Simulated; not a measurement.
# Dielectric response of CdS (110) films, part 2 of 5

Wanted: ε of zincblende CdS (110) by finite fields on slabs, and the band edges against the vacuum where run.

Plane-wave DFT, PBEsol, built-in PAW.

So far, gap on the k-mesh (eV): step 2 (relaxation, 10 atoms, units 5) 1.54.

## (3) The relaxed film, single point, 10 atoms, units 5

The film was relaxed beforehand; a single point on the relaxed positions gives its levels and potential.

input.yaml

```yaml
crystal:
  lattice:
    - [4.11536147, 0.0, 0.0]
    - [0.0, 5.82, 0.0]
    - [0.0, 0.0, 26.230722933]
  atoms:
    - { symbol: Cd, position: [0.5, 0.5515053542, 0.3603099812] }
    - { symbol: S, position: [0.0, 0.7523892407, 0.3371175403] }
    - { symbol: Cd, position: [0.0, -0.0212596983, 0.4183465361] }
    - { symbol: S, position: [0.5, 0.2307645537, 0.4220544883] }
    - { symbol: Cd, position: [0.5, 0.4845623672, 0.4999999998] }
    - { symbol: S, position: [0.0, 0.7386387106, 0.5000000005] }
    - { symbol: Cd, position: [0.0, -0.0212596942, 0.5816534625] }
    - { symbol: S, position: [0.5, 0.230764558, 0.5779455132] }
    - { symbol: Cd, position: [0.5, 0.5515053615, 0.6396900184] }
    - { symbol: S, position: [0.0, 0.7523892467, 0.6628824597] }
kpoints:
  mp_grid: { grid: [6, 6, 1] }
hamiltonian:
  xc: pbesol
scf:
  occupations: { method: fixed }
  convergence: { dr2_threshold: 1.0e-09 }
efield:
  axis: 3
  dipole_correction: true
  ramp_position: 0.97
  ramp_width: 0.06
output:
  eigenvalues: true
  write_potential: true
  write_density: true
  volumetric_format: npy
```

Launch:

```bash
$ dft run input.yaml --threads 4 --pin off --max-ram 12288MiB --backend cpu --events-out ev --progress --plain --runs-dir out
```

Numbers of over 12 decimals in the logs are rounded to 6 here.

The program printed:

```text
[...]
Crystal: 10 atoms, lattice volume = 628.263 Å³
Basis set: ecut = 420 eV, 12221 PW (Γ)
Bands: 78, of which v1, the nominal top of the filled ones, is band 65 counted from 1 (64 counted from 0)
Symmetry: 2 space group operations
k-points: 16 of 36 (time reversal used)
[...]
SCF iter   1: F=—  HF=-45349.834766 eV  |F-HF|=—  |Δ(HF+E_count)|=         —  Δρ=3.22e-3  dr2=9.45e-2  ethr=1.77e-3  p=-0.000 e·Å  D=-6.37e-9 V/Å  ΔV_dip=0.00 eV  dr2_dipole=1.32e-9  V_vac-E_F(+/−)=5.74/5.74 eV  ⟨swp⟩=5.6  Hψ=4535  notcnv=0  defer=171
[...]
SCF iter  10: F=-45349.808108 eV  HF=-45349.808108 eV  |F-HF|=2.47e-10  |Δ(HF+E_count)|=  2.18e-10  Δρ=1.28e-7  dr2=3.33e-10  ethr=1.00e-12  p=0.000 e·Å  D=1.24e-6 V/Å  ΔV_dip=-0.00 eV  dr2_dipole=1.20e-10  V_vac-E_F(+/−)=5.95/5.95 eV  ⟨swp⟩=3.0  Hψ=2499  notcnv=0
SCF 1 converged in 10 iterations: F = -45349.808108 eV  dr2 = 3.33e-10
[...]
SCF converged after 10 iterations
Free energy (F): -45349.808108 eV
[...]
Internal energy: -45349.808108 eV  (E = F + TS)
E sigma→0 (E₀):  -45349.808108 eV
Fermi energy:    -0.907238 eV
Dipole field:    D = -0.000007 V/Å  (p = -0.000025 e·Å, saw-weighted, corrected)
Work function:   Φ+ = 5.9473 eV   Φ− = 5.9471 eV
[...]
--- Band table (eV; the first three rows and the last of 16) ---
  k-point 0: bands = [... 61 lower, -1.1832, -1.1395, -1.0517, -0.9072, 0.6362, 1.6623, 2.4810, 2.7715, ... 9 higher]
  k-point 1: bands = [... 61 lower, -1.2725, -1.1696, -1.1345, -1.0436, 0.9958, 1.6922, 2.4264, 2.7574, ... 9 higher]
  k-point 2: bands = [... 61 lower, -1.3960, -1.3777, -1.3543, -1.2669, 1.7442, 1.8672, 2.1885, 2.6922, ... 9 higher]
  k-point 15: bands = [... 61 lower, -2.1701, -1.9063, -1.5608, -1.5514, 2.1158, 2.5525, 2.8970, 3.6630, ... 9 higher]
```

Wall time 30 s (4 threads of Arm Neoverse V1, shared host); peak memory 1.7 GiB; 2 min of CPU time.

In the SCF lines HF is the Harris–Foulkes energy and dr2 the Hartree energy of the density residual, in eV; the loop may stop once dr2 is under the threshold and the program's other checks hold. Hψ counts applications of the Hamiltonian.

This step gave:

- dipole along the normal: -2.46e-5 e·Å

Running mean over 2.058 Å of the planar mean; the ramp of the sawtooth is left out. Electron's electrostatic potential energy less the highest filled level against z:

```csv
z (Å),electron's electrostatic potential energy less the highest filled level (eV)
4,5.95
6,5.93
8,2.89
10,-2.03
12,-1.18
14,-1.15
16,-2.16
18,1.92
20,5.92
22,5.95
```

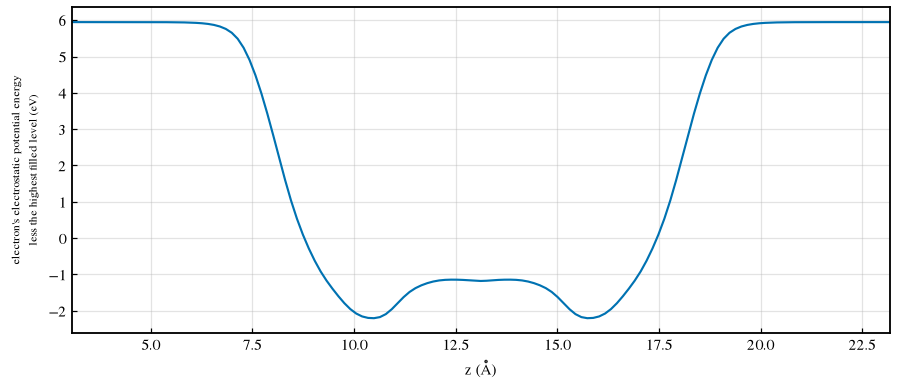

Electron's electrostatic potential energy less the highest filled level against z.

The gap is 1.54 eV, with the valence edge 5.95 eV and the conduction edge 4.40 eV under the upper vacuum level.

## (4) Atoms held, 10 atoms, units 5, field 0.05 V/Å

A sawtooth potential applies the field, turning back in the middle of the vacuum. With the dipole correction the typed value is the field outside the slab. The induced dipole is small, so the SCF threshold is tight.

input.yaml: that of step 3 with these lines changed.

```diff
@@ -22,3 +22,3 @@
   occupations: { method: fixed }
-  convergence: { dr2_threshold: 1.0e-09 }
+  convergence: { dr2_threshold: 1.0e-10 }
 efield:
@@ -28,4 +28,4 @@
   ramp_width: 0.06
+  amplitude: 0.05
 output:
-  eigenvalues: true
   write_potential: true
```

The program printed:

```text
[...]
Crystal: 10 atoms, lattice volume = 628.263 Å³
Basis set: ecut = 420 eV, 12221 PW (Γ)
Bands: 78, of which v1, the nominal top of the filled ones, is band 65 counted from 1 (64 counted from 0)
Symmetry: 2 space group operations
k-points: 16 of 36 (time reversal used)
[...]
SCF iter   1: F=—  HF=-45352.811345 eV  |F-HF|=—  |Δ(HF+E_count)|=         —  Δρ=2.62e-2  dr2=9.48e0  ethr=3.10e-3  p=0.066 e·Å  D=1.90e-2 V/Å  ΔV_dip=-0.50 eV  dr2_dipole=3.07e-4  V_vac-E_F(+/−)=7.00/6.30 eV  ⟨swp⟩=5.7  Hψ=4412  notcnv=0  defer=159
[...]
SCF iter  13: F=-45349.809583 eV  HF=-45349.809583 eV  |F-HF|=8.73e-11  |Δ(HF+E_count)|=  2.33e-10  Δρ=7.31e-8  dr2=3.12e-11  ethr=1.00e-12  p=0.059 e·Å  D=1.70e-2 V/Å  ΔV_dip=-0.45 eV  dr2_dipole=1.68e-17  V_vac-E_F(+/−)=6.30/5.55 eV  ⟨swp⟩=22.1  Hψ=5601  notcnv=0
SCF 1 converged in 13 iterations: F = -45349.809583 eV  dr2 = 3.12e-11
[...]
SCF converged after 13 iterations
[...]
Free energy (F): -45349.809583 eV
[...]
Internal energy: -45349.809583 eV  (E = F + TS)
E sigma→0 (E₀):  -45349.809583 eV
Fermi energy:    -0.904337 eV
Dipole field:    D = 0.016994 V/Å  (p = 0.059004 e·Å, saw-weighted, corrected)
Work function:   not extracted (applied field tilts the vacuum); planar V_es + V_field profile in the machine report
[...]
--- Band table (eV; the first three rows and the last of 16) ---
  k-point 0: bands = [... 61 lower, -1.1863, -1.1360, -1.0543, -0.9043, 0.6356, 1.6621, 2.4805, 2.7708, ... 9 higher]
  k-point 1: bands = [... 61 lower, -1.2737, -1.1678, -1.1389, -1.0389, 0.9949, 1.6922, 2.4261, 2.7565, ... 9 higher]
  k-point 2: bands = [... 61 lower, -1.3974, -1.3936, -1.3381, -1.2645, 1.7406, 1.8693, 2.1886, 2.6918, ... 9 higher]
  k-point 15: bands = [... 61 lower, -2.1697, -1.9073, -1.5641, -1.5459, 2.1147, 2.5521, 2.8972, 3.6584, ... 9 higher]
```

It took 33 s on 4 threads; peak memory 1.7 GiB; 2.2 min of CPU time.

Numbers from this step:

* gap on the k-mesh: 1.540 eV
* dipole along the normal: 0.05900 e·Å

The dipole is 0.0590 e·Å, and the gap on the mesh 1.540 eV.

## (5) Single point, 10 atoms, units 5, field -0.05 V/Å

input.yaml: that of step 4 with these lines changed.

```diff
@@ -28,3 +28,3 @@
   ramp_width: 0.06
-  amplitude: 0.05
+  amplitude: -0.05
 output:
```

The program printed:

```text
[...]
Crystal: 10 atoms, lattice volume = 628.263 Å³
Basis set: ecut = 420 eV, 12221 PW (Γ)
Bands: 78, of which v1, the nominal top of the filled ones, is band 65 counted from 1 (64 counted from 0)
Symmetry: 2 space group operations
k-points: 16 of 36 (time reversal used)
[...]
k-point 0: bands = [... 61 lower, -1.1863, -1.1360, -1.0543, -0.9043, 0.6356, 1.6621, 2.4805, 2.7708, ... 9 higher]
  k-point 1: bands = [... 61 lower, -1.2737, -1.1678, -1.1389, -1.0389, 0.9949, 1.6922, 2.4261, 2.7565, ... 9 higher]
  k-point 2: bands = [... 61 lower, -1.3974, -1.3936, -1.3381, -1.2645, 1.7406, 1.8693, 2.1886, 2.6918, ... 9 higher]
  k-point 15: bands = [... 61 lower, -2.1697, -1.9073, -1.5641, -1.5459, 2.1147, 2.5521, 2.8972, 3.6584, ... 9 higher]
[key lines of the parts left out:]
SCF converged after 13 iterations
Free energy (F): -45349.809583 eV
Fermi energy:    -0.904337 eV
Dipole field:    D = -0.016994 V/Å  (p = -0.059004 e·Å, saw-weighted, corrected)
```

It took 32 s on 4 threads; peak memory 1.7 GiB; 2.1 min of CPU time.

The dipole is -0.0590 e·Å, and the gap on the mesh 1.540 eV.

## (6) Response with the atoms held, 10 atoms, units 5

This step: plane-wave DFT, PBEsol, built-in PAW; response to a field along the normal, atoms held.

The two fields give this film's response with the atoms held: the electronic part.

This step gave:

```yaml
equivalent_conductor_thickness_p_eps_0ae: 8.915 Å
distance_between_the_outer_atoms: 8.545 Å
thickness: 10.29 Å
inner_field_over_outer_field: 0.1585
local_eps_in_the_middle: 6.308
```

Local field over the applied field, running mean. From the potentials at -0.05 and 0.05 V/Å; running mean over 2.058 Å, taken twice. Local field over applied field against z:

```csv
z (Å),local field over applied field
4,0.999
5,0.995
6,0.961
7,0.818
8,0.541
9,0.275
10,0.159
11,0.154
12,0.160
13,0.157
14,0.160
15,0.156
16,0.153
17,0.233
18,0.471
19,0.763
20,0.940
21,0.992
22,0.999
```

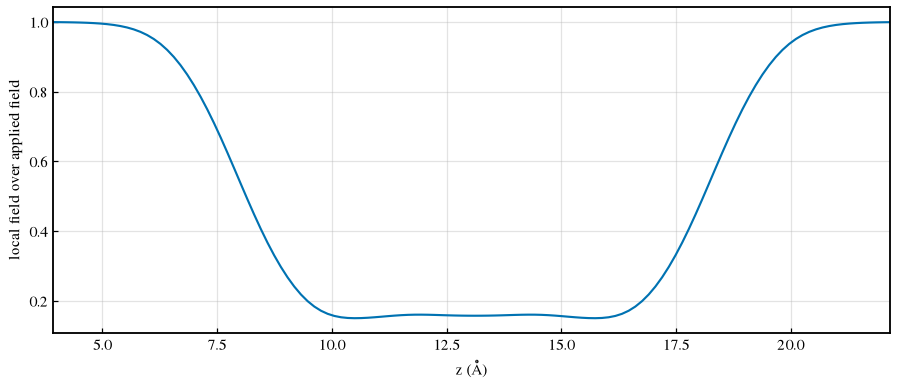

Local field over applied field against z.

The induced electron density oscillates, so the rows of the table below give means over windows of 2 Å about each position, cut where the curve ends. Its maxima inside the range that stand out by 2 % of the span (Å: e/Å³ per V/Å): 8.0: 0.00300, 9.2: 9.4e-4, 12.1: 2.2e-4, 13.4: 1.8e-4, 16.0: 3.5e-4, 17.3: -7.8e-4. Its minima: 8.9: 7.9e-4, 10.2: -3.5e-4, 12.8: -1.8e-4, 14.1: -2.2e-4, 17.1: -9.4e-4, 18.2: -0.00300.

Electrons, planar mean, per unit field. The induced electron density by z; means over each step:

| z (Å) | induced electron density (e/Å³ per V/Å) |
| --- | --- |
| 4 | 4.9e-6 |
| 6 | 2.4e-4 |
| 8 | 0.00196 |
| 10 | 8.5e-5 |
| 12 | 3.5e-5 |
| 14 | -5.4e-5 |
| 16 | 3.6e-5 |
| 18 | -0.00192 |
| 20 | -3.8e-4 |
| 22 | -7.8e-6 |

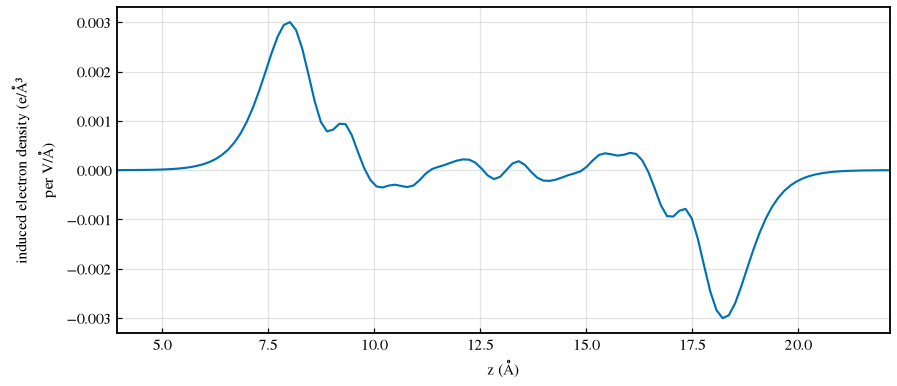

Induced electron density, plotted against z.

By hand: between -0.05 and 0.05 V/Å the dipole changes by 0.1180 e·Å, a slope of 1.180 e·Å²/V. A perfect conductor of thickness t has p = ε₀AEt, so t = 180.95 × 1.180 / 23.951 = 8.92 Å (e/ε₀ = 180.95 V·Å, A in Å²).

The induced dipole is that of a conductor 8.92 Å thick.

## (7) Field on, atoms free, 10 atoms, field 0.05 V/Å

This step: plane-wave DFT, PBEsol, built-in PAW.

Now the atoms may follow the field. A weak field makes forces of meV/Å to tens of meV/Å, so the force tolerance is set well below the usual one.

input.yaml: that of step 5 with these lines changed.

```diff
@@ -28,3 +28,6 @@
   ramp_width: 0.06
-  amplitude: -0.05
+  amplitude: 0.05
+relax:
+  f_tol: 0.0006
+  max_steps: 70
 output:
```

The program printed:

```text
[...]
Crystal: 10 atoms, lattice volume = 628.263 Å³
Basis set: ecut = 420 eV, 12221 PW (Γ), exchange–correlation on 60×80×360 points (8 copies of the dense FFT grid, shifted against one another)
Bands: 78, of which v1, the nominal top of the filled ones, is band 65 counted from 1 (64 counted from 0)
Symmetry: 2 space group operations
k-points: 16 of 36 (time reversal used)
[...]
SCF iter   1: F=—  HF=-45352.809069 eV  |F-HF|=—  |Δ(HF+E_count)|=         —  Δρ=2.63e-2  dr2=9.51e0  ethr=3.10e-3  p=0.066 e·Å  D=1.90e-2 V/Å  ΔV_dip=-0.50 eV  dr2_dipole=3.08e-4  V_vac-E_F(+/−)=7.00/6.30 eV  ⟨swp⟩=5.7  Hψ=4254  notcnv=0  defer=158
[...]
SCF iter  13: F=-45349.809297 eV  HF=-45349.809297 eV  |F-HF|=1.09e-10  |Δ(HF+E_count)|=  5.89e-10  Δρ=7.37e-8  dr2=3.43e-11  ethr=1.00e-12  p=0.059 e·Å  D=1.70e-2 V/Å  ΔV_dip=-0.45 eV  dr2_dipole=1.04e-15  V_vac-E_F(+/−)=6.30/5.55 eV  ⟨swp⟩=7.0  Hψ=6098  notcnv=0
SCF 1 converged in 13 iterations: F = -45349.809297 eV  dr2 = 3.43e-11
[...]
relax step   1: F+E_penalty+E_count = -45349.80929743 eV  Δ(F+E_penalty+E_count) = +0.000e0 eV  max|allowed force component| = 1.888e-2 eV/Å  Δτ_max = 0.0000 Å  (13 SCF iters, accepted)
[...]
SCF iter   8: F=-45349.809401 eV  HF=-45349.809401 eV  |F-HF|=4.37e-11  |Δ(HF+E_count)|=  3.71e-10  Δρ=5.39e-8  dr2=2.06e-11  ethr=1.00e-12  p=0.063 e·Å  D=1.80e-2 V/Å  ΔV_dip=-0.47 eV  dr2_dipole=1.32e-13  V_vac-E_F(+/−)=6.29/5.57 eV  ⟨swp⟩=7.0  Hψ=5944  notcnv=0
SCF 2 converged in 8 iterations: F = -45349.809401 eV  dr2 = 2.06e-11
relax step   2: F+E_penalty+E_count = -45349.80940050 eV  Δ(F+E_penalty+E_count) = -1.031e-4 eV  max|allowed force component| = 2.749e-3 eV/Å  Δτ_max = 0.0031 Å  (8 SCF iters, accepted)
SCF iter   1: F=—  HF=-45349.809368 eV  |F-HF|=—  |Δ(HF+E_count)|=         —  Δρ=1.50e-5  dr2=2.59e-6  ethr=7.11e-8  p=0.063 e·Å  D=1.80e-2 V/Å  ΔV_dip=-0.47 eV  dr2_dipole=9.68e-7  V_vac-E_F(+/−)=6.29/5.57 eV  ⟨swp⟩=3.0  Hψ=2352  notcnv=0  defer=175
[...]
SCF iter   7: F=-45349.809404 eV  HF=-45349.809404 eV  |F-HF|=5.82e-11  |Δ(HF+E_count)|=  1.67e-10  Δρ=4.21e-8  dr2=9.98e-12  ethr=1.00e-12  p=0.063 e·Å  D=1.82e-2 V/Å  ΔV_dip=-0.48 eV  dr2_dipole=1.67e-14  V_vac-E_F(+/−)=6.29/5.57 eV  ⟨swp⟩=6.6  Hψ=5797  notcnv=0
SCF 3 converged in 7 iterations: F = -45349.809404 eV  dr2 = 9.98e-12
relax step   3: F+E_penalty+E_count = -45349.80940350 eV  Δ(F+E_penalty+E_count) = -3.001e-6 eV  max|allowed force component| = 6.255e-4 eV/Å  Δτ_max = 0.0009 Å  (7 SCF iters, accepted)
SCF iter   1: F=—  HF=-45349.809404 eV  |F-HF|=—  |Δ(HF+E_count)|=         —  Δρ=4.91e-6  dr2=1.80e-7  ethr=1.85e-9  p=0.063 e·Å  D=1.82e-2 V/Å  ΔV_dip=-0.48 eV  dr2_dipole=1.24e-9  V_vac-E_F(+/−)=6.29/5.57 eV  ⟨swp⟩=3.1  Hψ=2371  notcnv=0  defer=109
[...]
SCF iter   5: F=-45349.809404 eV  HF=-45349.809404 eV  |F-HF|=1.46e-10  |Δ(HF+E_count)|=  2.04e-10  Δρ=8.52e-8  dr2=3.59e-11  ethr=1.00e-12  p=0.063 e·Å  D=1.82e-2 V/Å  ΔV_dip=-0.48 eV  dr2_dipole=1.18e-12  V_vac-E_F(+/−)=6.29/5.57 eV  ⟨swp⟩=7.0  Hψ=5995  notcnv=0
SCF 4 converged in 5 iterations: F = -45349.809404 eV  dr2 = 3.59e-11
relax step   4: F+E_penalty+E_count = -45349.80940376 eV  Δ(F+E_penalty+E_count) = -2.597e-7 eV  max|allowed force component| = 4.445e-4 eV/Å  Δτ_max = 0.0002 Å  (5 SCF iters, accepted)
NSCF: frozen V_eff on 16 k-points
[...]
SCF converged after 5 iterations
[...]
Free energy (F): -45349.809404 eV
[...]
Internal energy: -45349.809404 eV  (E = F + TS)
E sigma→0 (E₀):  -45349.809404 eV
Fermi energy:    -0.906530 eV
Dipole field:    D = 0.018200 V/Å  (p = 0.063191 e·Å, saw-weighted, corrected)
Work function:   not extracted (applied field tilts the vacuum); planar V_es + V_field profile in the machine report
[...]
--- Forces (eV/Å), atoms counted from 1 ---
  atom   1  Cd     0.00000000     0.00009724    -0.00007079
  atom   2  S      0.00000000    -0.00000559     0.00010218
  atom   3  Cd    -0.00000000     0.00022103    -0.00044462
  atom   4  S     -0.00000000    -0.00029771     0.00002117
  atom   5  Cd     0.00000000     0.00004829     0.00022752
  atom   6  S     -0.00000000    -0.00007785     0.00038193
  atom   7  Cd    -0.00000000    -0.00011183    -0.00039912
  atom   8  S     -0.00000000     0.00024411     0.00009603
  atom   9  Cd     0.00000000    -0.00008517    -0.00002953
  atom  10  S      0.00000000    -0.00003243     0.00011361
  max |Σ_I F_I| component: 1.63e-6 eV/Å
--- Band table (eV; the first three rows and the last of 16) ---
  k-point 0: bands = [... 61 lower, -1.1849, -1.1375, -1.0532, -0.9065, 0.6361, 1.6624, 2.4809, 2.7706, ... 9 higher]
  k-point 1: bands = [... 61 lower, -1.2732, -1.1686, -1.1367, -1.0423, 0.9956, 1.6924, 2.4264, 2.7563, ... 9 higher]
  k-point 2: bands = [... 61 lower, -1.3968, -1.3855, -1.3476, -1.2655, 1.7427, 1.8680, 2.1884, 2.6917, ... 9 higher]
  k-point 15: bands = [... 61 lower, -2.1703, -1.9069, -1.5644, -1.5477, 2.1163, 2.5528, 2.8977, 3.6585, ... 9 higher]
--- Relaxed structure (4 steps of the walk, 4 accepted, 0 SCFs on fresh bases) ---
  F+E_penalty+E_count = -45349.80940376 eV   max|allowed force component| = 4.445e-4 eV/Å
  atoms:
    - { symbol: Cd, position: [0.5, 0.551970, 0.360432] }
    - { symbol: S, position: [0, 0.752583, 0.337062] }
    - { symbol: Cd, position: [0, -0.021030, 0.418374] }
    - { symbol: S, position: [0.5, 0.230877, 0.422028] }
    - { symbol: Cd, position: [0.5, 0.484572, 0.500062] }
    - { symbol: S, position: [0, 0.738611, 0.499908] }
    - { symbol: Cd, position: [0, -0.021411, 0.581663] }
    - { symbol: S, position: [0.5, 0.230558, 0.577894] }
    - { symbol: Cd, position: [0.5, 0.551140, 0.639775] }
    - { symbol: S, position: [0, 0.752129, 0.662801] }
```

Elapsed: 71 s, on 4 threads; peak memory 1.5 GiB; 4.6 min of CPU time.

Hardly anything moved in the relaxation; the energy changed by under 0.2 meV an atom.

This step gave:

- gap on the k-mesh: 1.543 eV
- dipole along the normal: 0.06319 e·Å

The relaxation took 4 steps and lowered the energy by 1.1e-4 eV; the largest force on the free atoms ends at 4.4e-4 eV/Å.

The dipole is 0.0632 e·Å, and the gap on the mesh 1.543 eV.

## (8) Relaxing in the field, 10 atoms, field -0.05 V/Å

The opposite sign, again from the field-free geometry; the difference of the two cancels what relaxes without a field.

input.yaml: that of step 7 with these lines changed.

```diff
@@ -28,3 +28,3 @@
   ramp_width: 0.06
-  amplitude: 0.05
+  amplitude: -0.05
 relax:
```

The program printed:

```text
[...]
Crystal: 10 atoms, lattice volume = 628.263 Å³
Basis set: ecut = 420 eV, 12221 PW (Γ), exchange–correlation on 60×80×360 points (8 copies of the dense FFT grid, shifted against one another)
Bands: 78, of which v1, the nominal top of the filled ones, is band 65 counted from 1 (64 counted from 0)
Symmetry: 2 space group operations
k-points: 16 of 36 (time reversal used)
[...]
- { symbol: S, position: [0, 0.752129, 0.337199] }
    - { symbol: Cd, position: [0, -0.021411, 0.418337] }
    - { symbol: S, position: [0.5, 0.230558, 0.422106] }
    - { symbol: Cd, position: [0.5, 0.484572, 0.499938] }
    - { symbol: S, position: [0, 0.738611, 0.500092] }
    - { symbol: Cd, position: [0, -0.021030, 0.581626] }
    - { symbol: S, position: [0.5, 0.230878, 0.577972] }
    - { symbol: Cd, position: [0.5, 0.551970, 0.639568] }
    - { symbol: S, position: [0, 0.752583, 0.662938] }
[key lines of the parts left out:]
SCF converged after 5 iterations
Free energy (F): -45349.809404 eV
Fermi energy:    -0.906530 eV
Dipole field:    D = -0.018200 V/Å  (p = -0.063191 e·Å, saw-weighted, corrected)
```

Run time: 72 s. Hardware: 4 threads; peak memory 1.5 GiB; 4.7 min of CPU time.

Hardly anything moved in the relaxation; the energy changed by under 0.2 meV an atom.

The relaxation took 4 steps and lowered the energy by 1.1e-4 eV; the largest force on the free atoms ends at 4.4e-4 eV/Å.

The dipole is -0.0632 e·Å, and the gap on the mesh 1.543 eV.

## (9) Response with the atoms relaxed, 10 atoms, units 5

This step: plane-wave DFT, PBEsol, built-in PAW; response to a field along the normal, atoms relaxed.

The two relaxed runs give the static response.

Numbers from this step:

```
equivalent conductor thickness p/(ε₀AE) : 9.548 Å
distance between the outer atoms        : 8.544 Å
inner field over outer field            : 0.1172
local ε in the middle                   : 8.531
```

Local field over the applied field, running mean. From the potentials at -0.05 and 0.05 V/Å; running mean over 2.058 Å, taken twice. Local field over applied field against z:

```
z (Å)  local field over applied field
    4                           0.999
    6                           0.951
    8                           0.557
   10                          0.0122
   12                           0.147
   14                           0.129
   16                          0.0272
   18                           0.479
   20                           0.923
   22                           0.999
```

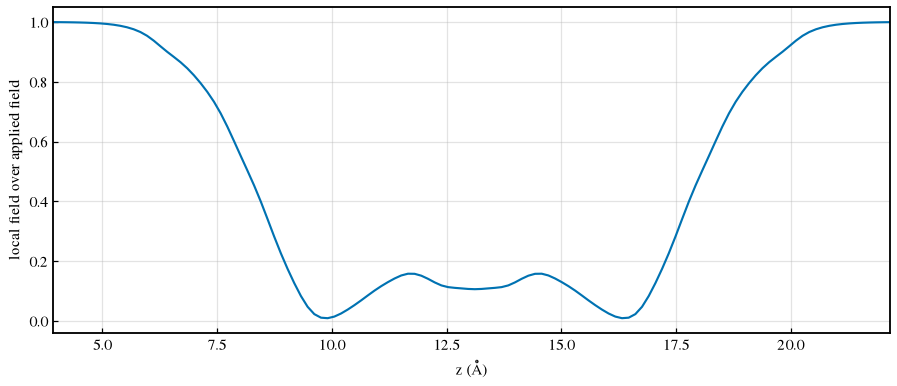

Local field over applied field, plotted against z.

The induced dipole is that of a conductor 9.55 Å thick.

(Continued in part 3 of 5.)

[Logs are printed without paths, hosts, clocks, repeated set-up lines and the standing remarks that a program may print on its own settings, such as how far it seeks lower states.]

[Hosts, paths, dates, database ids (printed as entryN), source tags and the programs' standing remarks are cut or masked in the printed files.]

[Maps of the electrostatic potential energy from the program leave out the sawtooth potential of an applied field or a dipole correction, so their vacuum need not be flat; planar profiles and work functions include it.]
